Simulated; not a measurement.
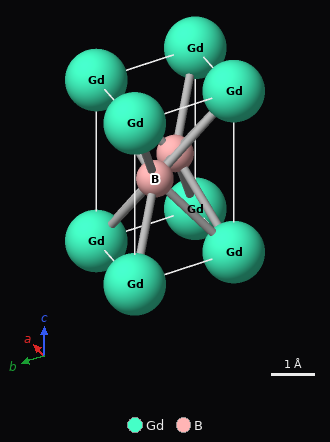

Figure 1. The input geometry (ball-and-stick view of the cell of the calculation, seen at an oblique angle). Near neighbours in the crystal (not all of them lie inside the picture): Gd has 12 B at 2.75 Å; B has 3 B at 1.91 Å and 6 Gd at 2.75 Å.

**Run report: GdB2, density-of-states calculation (part 1 of 2)**

The run: density-of-states calculation of GdB2 (P6/mmm, 3 atoms in the cell). Method and program: DFT PBE0 form with exact-exchange fraction 0.5, scalar-relativistic, plane waves, PAW, spin-polarised.

Figures and captions count atoms from 1; the log counts them from 0 in places.

Input:
```yaml
crystal:
  lattice:
    - [3.3061152015, 0.0, 0.0]
    - [-1.6530576007, 2.8631797523, 0.0]
    - [0.0, 0.0, 3.9571721608]
  atoms:
    - { symbol: Gd, position: [0.0, 0.0, 0.0], spin: 7.75 }
    - { symbol: B, position: [0.3333333333, 0.6666666667, 0.5] }
    - { symbol: B, position: [0.6666666667, 0.3333333333, 0.5] }
basis:
  ecutwfc: 420
  ecutrho_ratio: 4
kpoints:
  mp_grid: { grid: [6, 6, 4] }
hamiltonian:
  xc: { exchange: pbe, correlation: pbe, exx: { coeff: 0.5 } }
scf:
  occupations: { method: gaussian, width: 0.05 }
  n_extra_bands: 14
output:
  forces: true
  stress: true
  eigenvalues: true
  populations: true
  hubbard: { sites: [{ species: Gd, l: f }] }
  dos: { projected: true, de: 0.02 }
  write_density: true
  write_potential: true
  elf: true
  volumetric_format: npy
magnetization:
  spin_polarized: true
checkpoint:
  read: start.run
  write: ck
  compress: false
  write_wavefunctions: false
  write_every: 100000
```

Run on 4 threads of Arm Neoverse V2, 24 GiB of memory available, shared host.

Launched with:
```bash
dft run input.yaml --threads 4 --pin off --max-ram 6144MiB --backend cpu --events-out ev --progress --plain --runs-dir out
```

What the program printed:
```
Warning: output.stress: scf.convergence.dr2_threshold = 1e-7 eV (the SCF's general default) is looser than the 3e-10 eV advised for a printed stress (1e-10 eV for each atom of the cell: 3). What an SCF threshold leaves in a stress goes as its square root, and in the free energy as the threshold itself, and one threshold admits the most on a small cell: of the crystals measured, under no hybrid functional and no lock of the moments, on runs that ended without the residual-converged pass, on stresses that held no estimate of that error, the worst erred by over 100 MPa in a component at 1e-7 eV an atom and by under 5 at 1e-10. Set scf.convergence.dr2_threshold to 3e-10 eV or tighter. The threshold is an SCF's pass mark: one that does not reach it within its budget of iterations ends unconverged, or closes short of it on a stop that the run arms, and scf.convergence.dr2_threshold's page says what that costs each kind of run
Warning: output.stress: scf.exx.energy_threshold = 1e-6 eV is looser than the 3e-8 eV advised for a stress under a hybrid functional (1e-8 eV for each atom of the cell: 3). Every SCF of the exchange loop can meet its threshold on dr2 while the loop round them stops early: no threshold on dr2 bounds what that leaves in the stress. Set scf.exx.energy_threshold to 3e-8 eV or tighter. The threshold is the loop's pass mark: a loop that does not reach it within its budget of cycles ends unconverged, and scf.exx.energy_threshold's page has the law
Warning: checkpoint.read: hamiltonian.xc differs: saved pbe, current {"exchange":"pbe","correlation":"pbe","exx":{"coeff":0.5,"omega":null}}; the SCF iterates under this deck's functional from the saved state
Warning: checkpoint.read: the saved state's DFT+U term is not this run's: `term`: saved present, current none. As far as this difference goes, the run starts from the state without its orbitals and occupation matrices. It converges under its own deck, and can end on the saved state's solution where another lies lower in energy: compare its result with that of a run that reads no state
Gd: projections on atomic orbitals take those of the free atom [Kr 4d10] 4f7 5s2 5p6 5d1 6s2, of charge +0.00 (hamiltonian.pseudopotentials.projection_atoms); the dataset's partial waves leave at most 2.5e-4 of an orbital's norm unspanned inside its sphere
scf.n_extra_bands = 14 over 12 filled bands (N_el = 24.0): the run solves 26 bands
Engine: dft, aarch64-unknown-linux-gnu
Pseudopotentials: kind: paw
Pseudopotential: Gd, paw, valence charge 18, recommended cutoff 420 eV (normal), Gd.paw
Pseudopotential: B, paw, valence charge 3, recommended cutoff 420 eV (normal), B.paw
Functional definition: unnamed
  parameter a_1 = 0.5
  exchange = (1 - a_1)*pbe_x + a_1*exact_x
  correlation = pbe_c
Crystal: 3 atoms, lattice volume = 37.459 Å³
Basis set: ecut = 420 eV, 745 PW (Γ), exchange–correlation on 48×48×54 points (8 copies of the dense FFT grid, shifted against one another)
Bands: 26, of which v1, the nominal top of the filled ones, is band 12 counted from 1 (11 counted from 0)
Symmetry: 24 space group operations
Space group: P6/mmm (ITA 191), of the structure as read, at distance tolerance 3.3e-5 Å
Magnetic group: BNS 191.233 (UNI 1463), of the structure as read, at distance tolerance 3.3e-5 Å
k-points: 21 of 144
Non-local potential: Gd, projectors of the file, l = 0: 3, l = 1: 2, l = 2: 2, l = 3: 3
Non-local potential: B, projectors of the file, l = 0: 2, l = 1: 2, l = 2: 1
PAW form: soft (Blöchl's): semilocal exchange-correlation on the pseudo side does not see the compensation charge
PAW frozen core: Gd, regenerated for the run's functional, and the local potential with it (the file was generated under x = pbe(κ = 0.804, μ = 0.2195149727645171), c = pbe(β = 0.06672455060314922))
PAW frozen core: B, regenerated for the run's functional, and the local potential with it (the file was generated under x = pbe(κ = 0.804, μ = 0.2195149727645171), c = pbe(β = 0.06672455060314922))
PAW one-centre angular grid: Gd, 590 points (default); XC on 64 Gauss nodes
PAW one-centre angular grid: B, 110 points (default); XC on 64 Gauss nodes
Initial density: read from a saved state, or passed on in memory by an earlier SCF of this step, an earlier step, the calling program or the single point that the run made first
Starting moments: Σ|m| = 7.75 μB on 1 of 3 sites; this step starts from the density that it was given
Initial wavefunctions: pseudopotential atomic-orbital guess
Functional: x = 0.5 pbe(κ = 0.804, μ = 0.2195149727645171) + 0.5 exact, c = pbe(β = 0.06672455060314922)
Frozen-core exchange: fock
iter 1 solved again at ethr=7.98e-5 eV; its pass at ethr=1.00e-1 eV (dr2=1.92e-2 eV) is discarded
SCF iter   1: F=—  HF=-9648.362570 eV  |F-HF|=—  |Δ(HF+E_count)|=         —  Δρ=1.19e-2 (↑1.19e-2 ↓4.27e-3)  dr2=6.14e-2  dr2_m=1.22e-2  M=7.264 μB ∫|m|=7.374 μB  β_m=0.30  ethr=7.98e-5  ⟨swp⟩=4.8  Hψ=5924  notcnv=0
eigensolver tolerance schedule calibrated: the retry pair's looser diagonalisation under-reported the residual by θ = 0.42 (0.13/decade); ethr = c·dr2/N_el runs at the constant in force after the calibration composes with the one it found (an armed cap, an earlier calibration), c = 5.5e-2
preconditioner: auto → none  [insulator: Δε(μ)=0.240 eV  Ē_g=23.211 eV  σ=0.050 eV  W_gap=1.00  n_scr=8 (ndim 8)  ℏωp=28.5 eV  f_vac=0.000  D(μ)=0.00/eV (n_scr^D=0)]
SCF iter   2: F=—  HF=-9648.310273 eV  |F-HF|=—  |Δ(HF+E_count)|=   5.23e-2  Δρ=5.71e-3 (↑5.71e-3 ↓3.41e-3)  dr2=3.47e-2  dr2_m=3.63e-3  M=7.264 μB ∫|m|=7.373 μB  β_m=0.42  ethr=7.58e-5  ⟨swp⟩=3.8  Hψ=3010  notcnv=0
SCF iter   3: F=—  HF=-9648.297388 eV  |F-HF|=—  |Δ(HF+E_count)|=   1.29e-2  Δρ=1.44e-3 (↑1.29e-3 ↓1.44e-3)  dr2=2.58e-2  dr2_m=2.67e-4  M=7.264 μB ∫|m|=7.374 μB  β_m=0.52  ethr=1.79e-5  ⟨swp⟩=3.5  Hψ=3065  notcnv=0
iter 4 solved again at ethr=5.68e-8 eV; its pass at ethr=1.81e-6 eV (dr2=2.46e-5 eV) is discarded
SCF iter   4: F=—  HF=-9648.296894 eV  |F-HF|=—  |Δ(HF+E_count)|=   4.93e-4  Δρ=3.09e-4 (↑2.99e-4 ↓3.09e-4)  dr2=2.44e-5  dr2_m=1.87e-5  M=7.264 μB ∫|m|=7.374 μB  β_m=0.55  ethr=5.68e-8  ⟨swp⟩=2.6  Hψ=3932  notcnv=0  defer=1
SCF iter   5: F=—  HF=-9648.296890 eV  |F-HF|=—  |Δ(HF+E_count)|=   4.48e-6  Δρ=8.66e-5 (↑8.66e-5 ↓5.30e-5)  dr2=1.00e-6  dr2_m=1.25e-6  M=7.264 μB ∫|m|=7.374 μB  β_m=0.71  ethr=5.65e-8  ⟨swp⟩=3.0  Hψ=1902  notcnv=0
SCF iter   6: F=-9648.296890 eV  HF=-9648.296890 eV  |F-HF|=3.32e-8  |Δ(HF+E_count)|=   5.51e-7  Δρ=6.80e-6 (↑6.80e-6 ↓5.26e-6)  dr2=3.26e-8  dr2_m=7.03e-10  M=7.264 μB ∫|m|=7.374 μB  ethr=2.32e-9  ⟨swp⟩=4.0  Hψ=2898  notcnv=0
SCF 1 converged in 6 iterations: F = -9648.296890 eV  dr2 = 3.26e-8
  greatest PAW one-centre occupation: 1.005 electrons in one spin orbital (limit 2), on the Gd atom at site 0 (counted from 0), in its partial waves of l = 0
hybrid outer 1: dexx = +1.191e-1 eV, tail = 2.96e-1 eV
Initial density: handed on by an earlier stage of this run
Initial wavefunctions: those handed on with the density
Frozen-core exchange: fock
SCF iter   1: F=—  HF=-9648.438909 eV  |F-HF|=—  |Δ(HF+E_count)|=         —  Δρ=1.95e-3 (↑1.95e-3 ↓1.51e-3)  dr2=3.21e-3  dr2_m=7.63e-4  M=7.264 μB ∫|m|=7.391 μB  β_m=0.30  ethr=6.17e-3  ⟨swp⟩=2.1  Hψ=2189  notcnv=0
preconditioner: auto → none  [insulator: Δε(μ)=0.346 eV  Ē_g=23.218 eV  σ=0.050 eV  W_gap=1.00  n_scr=8 (ndim 8)  ℏωp=28.5 eV  f_vac=0.000  D(μ)=0.00/eV (n_scr^D=0)]
SCF iter   2: F=—  HF=-9648.437996 eV  |F-HF|=—  |Δ(HF+E_count)|=   9.13e-4  Δρ=7.87e-4 (↑7.87e-4 ↓7.39e-4)  dr2=1.54e-3  dr2_m=7.89e-5  M=7.264 μB ∫|m|=7.392 μB  β_m=0.40  ethr=6.99e-6  ⟨swp⟩=3.7  Hψ=2896  notcnv=0
SCF iter   3: F=—  HF=-9648.437844 eV  |F-HF|=—  |Δ(HF+E_count)|=   1.52e-4  Δρ=3.43e-4 (↑1.71e-4 ↓3.43e-4)  dr2=1.21e-3  dr2_m=1.20e-5  M=7.264 μB ∫|m|=7.392 μB  β_m=0.49  ethr=1.19e-6  ⟨swp⟩=3.0  Hψ=2251  notcnv=0
SCF iter   4: F=—  HF=-9648.437833 eV  |F-HF|=—  |Δ(HF+E_count)|=   1.08e-5  Δρ=1.02e-4 (↑5.50e-5 ↓1.02e-4)  dr2=1.11e-6  dr2_m=1.31e-6  M=7.264 μB ∫|m|=7.392 μB  β_m=0.60  ethr=9.05e-8  ⟨swp⟩=3.0  Hψ=2061  notcnv=0
SCF iter   5: F=—  HF=-9648.437834 eV  |F-HF|=—  |Δ(HF+E_count)|=   7.63e-7  Δρ=2.99e-5 (↑2.99e-5 ↓7.19e-6)  dr2=1.98e-7  dr2_m=7.28e-8  M=7.264 μB ∫|m|=7.392 μB  β_m=0.71  ethr=4.61e-9  ⟨swp⟩=3.2  Hψ=2631  notcnv=0
SCF iter   6: F=—  HF=-9648.437834 eV  |F-HF|=—  |Δ(HF+E_count)|=   1.81e-8  Δρ=1.58e-5 (↑1.58e-5 ↓1.40e-6)  dr2=6.97e-8  dr2_m=2.02e-8  M=7.264 μB ∫|m|=7.392 μB  β_m=0.85  ethr=8.25e-10  ⟨swp⟩=2.8  Hψ=1877  notcnv=0  defer=1
SCF iter   7: F=-9648.437834 eV  HF=-9648.437834 eV  |F-HF|=4.78e-10  |Δ(HF+E_count)|=   1.73e-8  Δρ=2.34e-6 (↑2.34e-6 ↓5.11e-7)  dr2=1.01e-9  dr2_m=5.95e-10  M=7.264 μB ∫|m|=7.392 μB  ethr=2.90e-10  ⟨swp⟩=3.1  Hψ=2125  notcnv=0
SCF 2 converged in 7 iterations: F = -9648.437834 eV  dr2 = 1.01e-9
  Residual-converged pass: ⟨swp⟩=3.4  Hψ=1857  notcnv=0  max |occ|·‖R‖ = 2.4e-6 eV (tolerance 2.4e-6 eV)  dr2=1.03e-9  dr2_m=6.20e-10  dr2_onsite=1.29e-9  max |Δocc| = 6.0e-15
  greatest PAW one-centre occupation: 1.004 electrons in one spin orbital (limit 2), on the Gd atom at site 0 (counted from 0), in its partial waves of l = 0
hybrid outer 2: dexx = +4.633e-3 eV, tail = 1.31e-2 eV, magnetization grown 1.0030 times (not accepted), Δε = 6.40e-1 eV (about 3.84e-1 eV left of the loop's levels)
Frozen-core exchange: fock
SCF iter   1: F=—  HF=-9648.443594 eV  |F-HF|=—  |Δ(HF+E_count)|=         —  Δρ=4.59e-4 (↑4.59e-4 ↓3.32e-4)  dr2=2.22e-4  dr2_m=3.42e-5  M=7.264 μB ∫|m|=7.397 μB  β_m=0.30  ethr=2.72e-4  ⟨swp⟩=2.3  Hψ=2199  notcnv=0
preconditioner: auto → none  [insulator: Δε(μ)=0.342 eV  Ē_g=23.225 eV  σ=0.050 eV  W_gap=1.00  n_scr=8 (ndim 8)  ℏωp=28.5 eV  f_vac=0.000  D(μ)=0.00/eV (n_scr^D=0)]
SCF iter   2: F=—  HF=-9648.443514 eV  |F-HF|=—  |Δ(HF+E_count)|=   8.01e-5  Δρ=6.46e-5 (↑4.06e-5 ↓6.46e-5)  dr2=8.26e-5  dr2_m=5.58e-7  M=7.264 μB ∫|m|=7.398 μB  β_m=0.46  ethr=4.83e-7  ⟨swp⟩=4.0  Hψ=2456  notcnv=0
SCF iter   3: F=-9648.443839 eV  HF=-9648.443858 eV  |F-HF|=1.96e-5  |Δ(HF+E_count)|=   3.44e-4  Δρ=1.38e-4 (↑1.38e-4 ↓1.16e-4)  dr2=2.42e-5  dr2_m=2.59e-6  M=7.264 μB ∫|m|=7.399 μB  ethr=5.59e-9  ⟨swp⟩=5.0  Hψ=3328  notcnv=0
SCF 3 stopped early in 3 iterations: F = -9648.443839 eV  dr2 = 2.42e-5
hybrid outer 3: dexx = +4.430e-4 eV, tail = 1.90e-4 eV, Δε = 3.83e-2 eV (about 8.40e-3 eV left of the loop's levels)
Frozen-core exchange: fock
SCF iter   1: F=—  HF=-9648.443214 eV  |F-HF|=—  |Δ(HF+E_count)|=         —  Δρ=6.29e-5 (↑5.24e-5 ↓6.29e-5)  dr2=4.65e-5  dr2_m=1.00e-6  M=7.264 μB ∫|m|=7.401 μB  β_m=0.30  ethr=2.10e-6  ⟨swp⟩=2.8  Hψ=2224  notcnv=0
preconditioner: auto → none  [insulator: Δε(μ)=0.338 eV  Ē_g=23.224 eV  σ=0.050 eV  W_gap=1.00  n_scr=8 (ndim 8)  ℏωp=28.5 eV  f_vac=0.000  D(μ)=0.00/eV (n_scr^D=0)]
SCF iter   2: F=—  HF=-9648.443865 eV  |F-HF|=—  |Δ(HF+E_count)|=   6.51e-4  Δρ=4.31e-5 (↑2.09e-5 ↓4.31e-5)  dr2=1.20e-6  dr2_m=2.79e-7  M=7.264 μB ∫|m|=7.401 μB  β_m=0.30  ethr=1.90e-9  ⟨swp⟩=4.1  Hψ=2759  notcnv=0  defer=1
SCF iter   3: F=—  HF=-9648.443864 eV  |F-HF|=—  |Δ(HF+E_count)|=   1.29e-7  Δρ=2.59e-5 (↑1.92e-5 ↓2.59e-5)  dr2=7.66e-7  dr2_m=1.50e-7  M=7.264 μB ∫|m|=7.401 μB  β_m=0.62  ethr=1.87e-9  ⟨swp⟩=2.3  Hψ=1613  notcnv=0
SCF iter   4: F=—  HF=-9648.443865 eV  |F-HF|=—  |Δ(HF+E_count)|=   5.66e-8  Δρ=6.72e-6 (↑6.72e-6 ↓2.74e-6)  dr2=6.90e-7  dr2_m=6.70e-9  M=7.264 μB ∫|m|=7.401 μB  β_m=0.58  ethr=2.80e-10  ⟨swp⟩=3.4  Hψ=1985  notcnv=0
SCF iter   5: F=—  HF=-9648.443869 eV  |F-HF|=—  |Δ(HF+E_count)|=   4.03e-6  Δρ=8.60e-6 (↑8.60e-6 ↓7.52e-6)  dr2=3.99e-8  dr2_m=1.39e-8  M=7.264 μB ∫|m|=7.401 μB  β_m=0.58  ethr=3.24e-11  ⟨swp⟩=4.7  Hψ=3366  notcnv=0  defer=1
SCF iter   6: F=—  HF=-9648.443869 eV  |F-HF|=—  |Δ(HF+E_count)|=   2.82e-9  Δρ=4.53e-6 (↑4.53e-6 ↓3.24e-6)  dr2=1.96e-8  dr2_m=3.63e-9  M=7.264 μB ∫|m|=7.401 μB  β_m=0.78  ethr=3.24e-11  ⟨swp⟩=3.1  Hψ=1762  notcnv=0
SCF iter   7: F=—  HF=-9648.443869 eV  |F-HF|=—  |Δ(HF+E_count)|=  4.18e-11  Δρ=1.32e-6 (↑1.32e-6 ↓6.96e-7)  dr2=1.60e-8  dr2_m=2.74e-10  M=7.264 μB ∫|m|=7.401 μB  β_m=0.88  ethr=1.94e-11  ⟨swp⟩=3.1  Hψ=1664  notcnv=0
Mixer restart at iter 7: flushing history
SCF iter   8: F=-9648.443869 eV  HF=-9648.443869 eV  |F-HF|=3.58e-10  |Δ(HF+E_count)|=   3.43e-8  Δρ=1.74e-6 (↑1.74e-6 ↓1.52e-6)  dr2=1.72e-9  dr2_m=7.01e-10  M=7.264 μB ∫|m|=7.401 μB  ethr=1.59e-12  ⟨swp⟩=4.7  Hψ=2683  notcnv=0  defer=1
SCF 4 converged in 8 iterations: F = -9648.443869 eV  dr2 = 1.72e-9
  Residual-converged pass: ⟨swp⟩=1.5  Hψ=1129  notcnv=0  max |occ|·‖R‖ = 2.4e-6 eV (tolerance 2.4e-6 eV)  dr2=1.72e-9  dr2_m=7.01e-10  dr2_onsite=2.33e-10  max |Δocc| = 5.9e-17
hybrid outer 4: dexx = +7.020e-6 eV, tail = 1.36e-7 eV, Δε = 7.33e-3 eV (about 8.12e-4 eV left of the loop's levels)
Frozen-core exchange: fock
SCF iter   1: F=—  HF=-9648.443869 eV  |F-HF|=—  |Δ(HF+E_count)|=         —  Δρ=2.17e-6 (↑2.17e-6 ↓1.73e-6)  dr2=1.26e-9  dr2_m=1.01e-9  M=7.264 μB ∫|m|=7.401 μB  β_m=0.30  ethr=5.56e-10  ⟨swp⟩=4.5  Hψ=2518  notcnv=0
preconditioner: auto → none  [insulator: Δε(μ)=0.337 eV  Ē_g=23.226 eV  σ=0.050 eV  W_gap=1.00  n_scr=8 (ndim 8)  ℏωp=28.5 eV  f_vac=0.000  D(μ)=0.00/eV (n_scr^D=0)]
SCF iter   2: F=-9648.443869 eV  HF=-9648.443869 eV  |F-HF|=7.46e-11  |Δ(HF+E_count)|=   1.13e-9  Δρ=1.59e-6 (↑1.59e-6 ↓1.33e-6)  dr2=4.36e-10  dr2_m=5.88e-10  M=7.264 μB ∫|m|=7.401 μB  ethr=4.29e-12  ⟨swp⟩=4.1  Hψ=2146  notcnv=0  defer=2
SCF 5 converged in 2 iterations: F = -9648.443869 eV  dr2 = 4.36e-10
  Residual-converged pass: ⟨swp⟩=2.6  Hψ=1436  notcnv=0  max |occ|·‖R‖ = 2.4e-6 eV (tolerance 2.4e-6 eV)  dr2=4.33e-10  dr2_m=5.90e-10  dr2_onsite=2.35e-10  max |Δocc| = 4.1e-16
hybrid outer 5: dexx = +1.292e-9 eV, tail = 2.57e-9 eV, Δε = 4.92e-5 eV (about 2.96e-5 eV left of the loop's levels), ΔF = 1.85e-16 eV/Å (tail 4.22e-4)
Frozen-core exchange: fock
iter 1 solved again at ethr=6.60e-6 eV; its pass at ethr=1.00e-1 eV (dr2=1.58e-3 eV) is discarded
```

The run behind this (3 atoms in its input) took 41 s (wall time) on 4 threads of Arm Neoverse V2. The machine was shared with other jobs. The program was a development build.
